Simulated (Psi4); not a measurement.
Run report: C₃H₆, polarizability calculation

The run: polarizability calculation of C₃H₆. Method and program: wB97X-D/aug-cc-pVDZ, RKS (Psi4 1.11).

The geometry comes from this level: PBE0-D4/def2-TZVP.

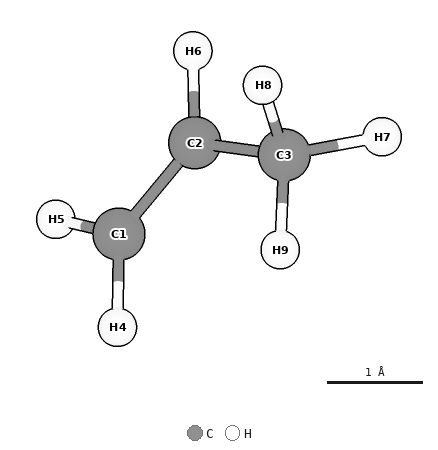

*The input geometry (ball-and-stick view, seen at a tilt; atoms are numbered from 1 in the order of the input).*

Bond lengths as drawn: C–C 1.33 to 1.49 Å and C–H 1.08 to 1.09 Å.

## Input (calc.py)
```python
import psi4

psi4.set_memory('1600 MB')
psi4.set_num_threads(1)
psi4.core.set_output_file('output.dat', False)

geom = psi4.geometry("""
0 1
C     -1.129400     0.554100    -0.580200
C      0.157600     0.266300    -0.447400
C      0.744900    -0.543600     0.656400
H     -1.864800     0.202700     0.137400
H     -1.495500     1.149800    -1.408200
H      0.857000     0.641500    -1.192300
H      1.261600    -1.425300     0.264300
H      1.490400     0.033400     1.212800
H     -0.021900    -0.879100     1.357300
symmetry c1
""")

psi4.set_options({
    'basis': 'aug-cc-pVDZ',
    'reference': 'rks',
    'puream': True,
    'scf_type': 'pk',
    'dft_radial_points': 99,
    'dft_spherical_points': 590,
})

energy_value, wavefunction = psi4.properties("wb97x-d", properties=['dipole_polarizabilities'], return_wfn=True)
print('E =', round(energy_value, 9))
```

Hardware: 1 thread of Intel Xeon (Sapphire Rapids), 16 GiB of memory available, shared host.

Launched with:
```bash
python calc.py
```

## Output
```
=> Loading Basis Set <=

    Name: AUG-CC-PVDZ
    Role: ORBITAL
    Keyword: BASIS

   => WB97X-D: Empirical Dispersion <=

    Chai and Head-Gordon Dispersion Correction

        s6 =       1.000000

         ---------------------------------------------------------
                                   SCF
                              RKS Reference
                        1 Threads,   1525 MiB Core
         ---------------------------------------------------------

  ==> Geometry <==

    Molecular point group: c1
    Full point group: C1

    Geometry (in Angstrom), charge = 0, multiplicity = 1:

       Center              X                  Y                   Z               Mass
    ------------   -----------------  -----------------  -----------------  -----------------
         C           -1.070079995310     0.481742017980    -0.483160986546    12.000000000000
         C            0.216920004690     0.193942017980    -0.350360986546    12.000000000000
         C            0.804220004690    -0.615957982020     0.753439013454    12.000000000000
         H           -1.805479995310     0.130342017980     0.234439013454     1.007825032230
         H           -1.436179995310     1.077442017980    -1.311160986546     1.007825032230
         H            0.916320004690     0.569142017980    -1.095260986546     1.007825032230
         H            1.320920004690    -1.497657982020     0.361339013454     1.007825032230
         H            1.549720004690    -0.038957982020     1.309839013454     1.007825032230
         H            0.037420004690    -0.951457982020     1.454339013454     1.007825032230

  Running in c1 symmetry.

  Rotational constants: A =      1.57148  B =      0.31314  C =      0.27429 [cm^-1]
  Rotational constants: A =  47111.90409  B =   9387.58108  C =   8223.14115 [MHz]
  Nuclear repulsion =   70.998120861376321

  Charge       = 0
  Multiplicity = 1
  Electrons    = 24
  Nalpha       = 12
  Nbeta        = 12

  ==> Algorithm <==

  SCF Algorithm Type is PK.
  DIIS enabled.
  MOM disabled.
  Fractional occupation disabled.
  Guess Type is SAD.
  Energy threshold   = 1.00e-06
  Density threshold  = 1.00e-06
  Integral threshold = 1.00e-12

  ==> Primary Basis <==

  Basis Set: AUG-CC-PVDZ
    Blend: AUG-CC-PVDZ
    Number of shells: 57
    Number of basis functions: 123
    Number of Cartesian functions: 129
    Spherical Harmonics?: true
    Max angular momentum: 2

  ==> DFT Potential <==

   => LibXC <=

    Version 7.1.2

   => Composite Functional: WB97X-D <=

    wB97X-D Hyb-GGA Exchange-Correlation Functional

    Deriv               =              1
    GGA                 =           TRUE
    Meta                =          FALSE

    Exchange Hybrid     =           TRUE
    MP2 Hybrid          =          FALSE

   => Exchange-Correlation Functionals <=

    1.0000   wB97X-D range-separated functional

   => Exact (HF) Exchange <=

    0.7780            HF,LR [omega = 0.2000]
    0.2220               HF

   => LibXC Density Thresholds  <==

    XC_HYB_GGA_XC_WB97X_D:  1.00E-14

   => Molecular Quadrature <=

    Radial Scheme          =       TREUTLER
    Pruning Scheme         =           NONE
    Nuclear Scheme         =       TREUTLER

    Blocking Scheme        =         OCTREE
    BS radius alpha        =              1
    Pruning alpha          =              1
    Radial Points          =             99
    Spherical Points       =            590
    Total Points           =         501478
    Total Blocks           =           3541
    Max Points             =            256
    Max Functions          =            123
    Weights Tolerance      =       1.00E-15

  ==> Integral Setup <==

  Using in-core PK algorithm.
   Calculation information:
      Number of atoms:                   9
      Number of AO shells:              57
      Number of primitives:            117
      Number of atomic orbitals:       129
      Number of basis functions:       123

      Integral cutoff                 1.00e-12
      Number of threads:                 1

  Performing in-core PK
  Using 87245253 doubles for integral storage.
  We computed 1366697 shell quartets total.
  Whereas there are 1367031 unique shell quartets.

  Computing range-separated integrals for PK
  We computed 1366697 wK shell quartets total.
  Whereas there are 1367031 wK unique shell quartets.

  ==> DiskJK: Disk-Based J/K Matrices <==

    J tasked:                  Yes
    K tasked:                  Yes
    wK tasked:                 Yes
    Omega:               2.000E-01
    Memory [MiB]:             1029
    Schwarz Cutoff:          1E-12

  Cached 6.3% of DFT collocation blocks in 0.107 [GiB].

  Minimum eigenvalue in the overlap matrix is 5.3139575940E-05.
  Reciprocal condition number of the overlap matrix is 4.4827612058E-06.
    Using symmetric orthogonalization.

  ==> Pre-Iterations <==

  SCF Guess: Superposition of Atomic Densities via on-the-fly atomic UHF (no occupation information).

   -------------------------
    Irrep   Nso     Nmo
   -------------------------
     A        123     123
   -------------------------
    Total     123     123
   -------------------------

  ==> Iterations <==

                        Total Energy        Delta E     RMS |[F,P]|

   @RKS iter SAD:  -117.12309501583505   -1.17123e+02   0.00000e+00
   @RKS iter   1:  -117.62988759486971   -5.06793e-01   5.35631e-03 DIIS/ADIIS
   @RKS iter   2:  -117.74740342161975   -1.17516e-01   3.97809e-03 DIIS/ADIIS
   @RKS iter   3:  -117.87541945098965   -1.28016e-01   3.04928e-04 DIIS/ADIIS
   @RKS iter   4:  -117.87601054730820   -5.91096e-04   2.00666e-04 DIIS/ADIIS
   @RKS iter   5:  -117.87632719038336   -3.16643e-04   3.39645e-05 DIIS
   @RKS iter   6:  -117.87633800164330   -1.08113e-05   6.59880e-06 DIIS
   @RKS iter   7:  -117.87633848533933   -4.83696e-07   2.11959e-06 DIIS
   @RKS iter   8:  -117.87633853438747   -4.90481e-08   6.77580e-07 DIIS
  Energy and wave function converged.

  ==> Post-Iterations <==

   Electrons on quadrature grid:
      Ntotal   =   24.0000011306 ; deviation = 1.131e-06

    Orbital Energies [Eh]
    ---------------------

    Doubly Occupied:

       1A    -10.301476     2A    -10.291935     3A    -10.285844
       4A     -0.891476     5A     -0.784924     6A     -0.646823
       7A     -0.556978     8A     -0.508063     9A     -0.499457
      10A     -0.454667    11A     -0.427093    12A     -0.339239

    Virtual:

      13A      0.039419    14A      0.051750    15A      0.053214
      16A      0.062167    17A      0.072234    18A      0.077536
      19A      0.079870    20A      0.123452    21A      0.137977
      22A      0.143406    23A      0.147724    24A      0.156724
      25A      0.159975    26A      0.164044    27A      0.177830
      28A      0.180165    29A      0.186651    30A      0.208638
      31A      0.231699    32A      0.247633    33A      0.268148
      34A      0.278549    35A      0.284429    36A      0.331227
      37A      0.335217    38A      0.372289    39A      0.382769
      40A      0.385415    41A      0.393006    42A      0.401611
      43A      0.415072    44A      0.423008    45A      0.434972
      46A      0.448599    47A      0.485787    48A      0.488906
      49A      0.510947    50A      0.515664    51A      0.534441
      52A      0.544707    53A      0.559243    54A      0.566809
      55A      0.576493    56A      0.593739    57A      0.596919
      58A      0.621826    59A      0.633323    60A      0.637005
      61A      0.651273    62A      0.659608    63A      0.677726
      64A      0.684433    65A      0.722745    66A      0.736245
      67A      0.760424    68A      0.765205    69A      0.800562
      70A      0.801191    71A      0.813956    72A      0.842888
      73A      0.891941    74A      0.967748    75A      0.996359
      76A      1.000936    77A      1.031080    78A      1.044535
      79A      1.113962    80A      1.181367    81A      1.209876
      82A      1.284177    83A      1.333644    84A      1.413395
      85A      1.444068    86A      1.461342    87A      1.486484
      88A      1.522657    89A      1.562585    90A      1.598789
      91A      1.630751    92A      1.693493    93A      1.698862
      94A      1.727840    95A      1.771186    96A      1.792593
      97A      1.809002    98A      1.835419    99A      1.917202
     100A      1.920504   101A      1.940081   102A      1.975971
     103A      1.985307   104A      2.041089   105A      2.069732
     106A      2.080501   107A      2.133476   108A      2.159127
     109A      2.251666   110A      2.260317   111A      2.296723
     112A      2.366357   113A      2.446837   114A      2.489490
     115A      2.517476   116A      2.581207   117A      2.635275
     118A      2.670548   119A      2.730171   120A      2.747109
     121A      2.876397   122A      3.136216   123A      3.296156

    Final Occupation by Irrep:
              A
    DOCC [    12 ]
    NA   [    12 ]
    NB   [    12 ]

  @RKS Final Energy:  -117.87633853438747

   => Energetics <=

    Nuclear Repulsion Energy =             70.9981208613763215
    One-Electron Energy =                -297.3240481899920837
    Two-Electron Energy =                 120.9686772815492191
    DFT Exchange-Correlation Energy =     -12.5167736153129461
    Empirical Dispersion Energy =          -0.0023148720079870
    VV10 Nonlocal Energy =                  0.0000000000000000
    Total Energy =                       -117.8763385343874717

Computation Completed

Properties will be evaluated at   0.000000,   0.000000,   0.000000 [a0]

Properties computed using the WB97X-D density matrix

 Multipole Moments:

 ------------------------------------------------------------------------------------
     Multipole            Electronic (a.u.)      Nuclear  (a.u.)        Total (a.u.)
 ------------------------------------------------------------------------------------

 L = 1.  Multiply by 2.5417464519 to convert [e a0] to [Debye]
 Dipole X            :         -0.4056581            0.5462822            0.1406241
 Dipole Y            :          0.6008599           -0.6666794           -0.0658195
 Dipole Z            :         -0.8265053            0.8939091            0.0674038
 Magnitude           :                                                    0.1692650

 ------------------------------------------------------------------------------------

         ---------------------------------------------------------
                       CPSCF Linear Response Solver
         ---------------------------------------------------------

   ==> Requested Responses <==

    Dipole polarizabilities

   ==> Coupled-Perturbed RKS Solver <==

    Maxiter             =         100
    Convergence         =   1.000E-06
    Number of equations =           3
   -----------------------------------------------------
     Iter   Residual RMS      Max RMS  Remain  Time [s]
   -----------------------------------------------------
    Guess      2.237e+00    2.314e+00       3         5
        1      7.958e-01    1.064e+00       3        10
        2      2.602e-01    3.335e-01       3        15
        3      7.785e-02    9.178e-02       3        21
        4      1.978e-02    2.465e-02       3        26
        5      6.638e-03    7.240e-03       3        31
        6      1.847e-03    1.954e-03       3        36
        7      3.615e-04    3.873e-04       3        42
        8      7.639e-05    9.046e-05       3        47
        9      2.402e-05    2.807e-05       3        52
       10      6.038e-06    7.909e-06       3        58
       11      1.273e-06    1.417e-06       3        63
       12      2.607e-07    2.800e-07       0        68
   -----------------------------------------------------

    Solver has converged.

   ==> Response Properties <==

    => Dipole polarizabilities <=

              X          Y          Z
    ----- ---------- ---------- ----------
      X     48.26094   -4.87773    3.69829
      Y     -4.87773   35.60035   -3.65121
      Z      3.69829   -3.65121   37.18560

	total time  =         92 seconds =       1.53 minutes
```

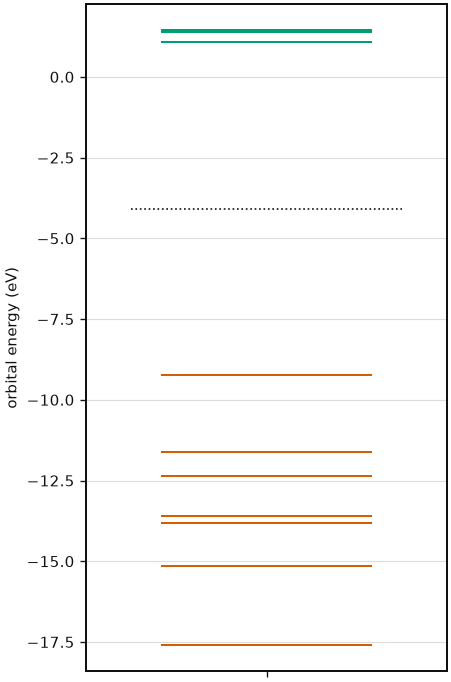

*Orbital energies near the frontier; the dotted line parts filled from empty levels, and levels within 0.02 eV of each other stand side by side.*

Highest filled −9.23 eV, lowest empty 1.07 eV, 10.30 eV apart.

## Key numbers

| quantity | value |
| --- | --- |
| outcome | converged |
| total energy | −117.876339 hartree |
| dispersion energy | −0.002315 hartree |
| basis functions | 123 |
| HOMO | −9.23 eV |
| LUMO | 1.07 eV |
| dipole moment | 0.43 D |
| wall time | 94 s |
| peak memory | 1 GiB |
